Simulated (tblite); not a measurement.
## Frequency calculation of C2H4AlOS (charge +1)

System: C2H4AlOS, charge +1.
Method: GFN2-xTB harmonic vibrations, gas phase (tblite 0.8.0).

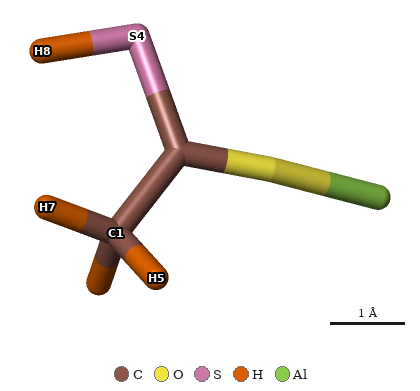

Fig. 1: The structure as given in the input (stick view, seen at a tilt; atoms are numbered from 1 in the order of the input). Sticks mark near contacts. Bond lengths as drawn: Al–O 1.71 Å, C–C 1.47 Å, C–H 1.09 to 1.10 Å, C–O 1.29 Å, C–S 1.70 Å and H–S 1.34 Å.

**Input file**
```
{"job": {"kind": "ir", "xc": "GFN2-xTB", "basis": "xTB"}, "charge": 1, "multiplicity": 1}
C     -0.690719    -0.484303    -0.012826
C      0.338595     0.559379     0.131543
O      0.001645     1.739502     0.527078
S      1.993971     0.286346    -0.123670
H     -1.580129    -0.066293    -0.488958
H     -1.005459    -0.813505     0.982971
H     -0.342997    -1.349457    -0.569872
H      1.922126    -1.023004    -0.413235
Al    -0.343668     3.122499     1.465894
```

The first line tells a small driver script what to run in tblite; the rest is the geometry in Å.

Run on 1 CPU thread, shared host.

Launch command:
```bash
OMP_NUM_THREADS=1 python <driver script> task.json out
```

**Log**
```
mode    cm-1     km/mol
  1     -43.5      2.95
  2     113.3      2.08
  3     153.1     23.54
  4     306.0      3.84
  5     399.1     36.70
  6     455.1      7.51
  7     507.2      1.00
  8     540.0      7.58
  9     769.0     12.89
 10     867.1     25.12
 11     959.9     22.94
 12    1025.8      6.37
 13    1171.3    222.54
 14    1332.7     69.79
 15    1354.0     81.15
 16    1387.4      8.54
 17    1424.3     28.23
 18    2357.3     27.81
 19    2953.2     17.44
 20    3002.9     19.89
 21    3061.2      6.22
ZPE 144.650  H(298)-E 164.729  G(298)-E 62.847 kJ/mol  S 341.71 J/(mol K)
```

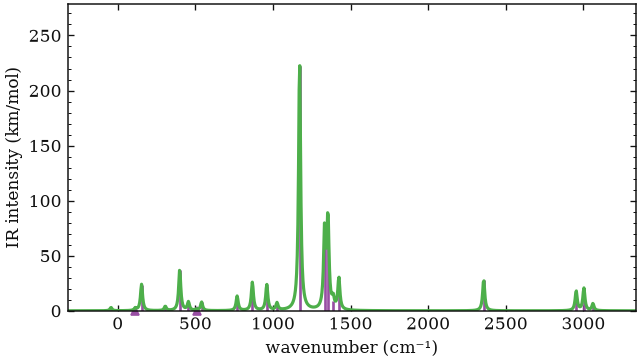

Fig. 2: Harmonic infrared spectrum, unscaled: sticks (degenerate modes added up, dark ones marked on the axis) with a Lorentzian envelope of 16 cm⁻¹ full width, scaled to the tallest stick; imaginary modes are drawn at negative wavenumbers. 21 modes from 44i to 3061 cm⁻¹, 1 imaginary beyond 8i (44i cm⁻¹): not a clean minimum; so soft a mode can be a shallow saddle, an incomplete relaxation or noise of the force constants. The strongest line is at 1171 cm⁻¹ (223 km/mol).

**Results in brief**

| quantity | value |
| --- | --- |
| outcome | converged |
| total energy | −388.4139 eV |
| zero-point energy | 34.5720 kcal/mol |
| peak memory | 0.33 GiB |

The GFN2-xTB harmonic vibrations run behind this (9 atoms in its input) took 0.45 s of wall time on one thread of Arm Neoverse N1. The machine was shared, so the time is rough.
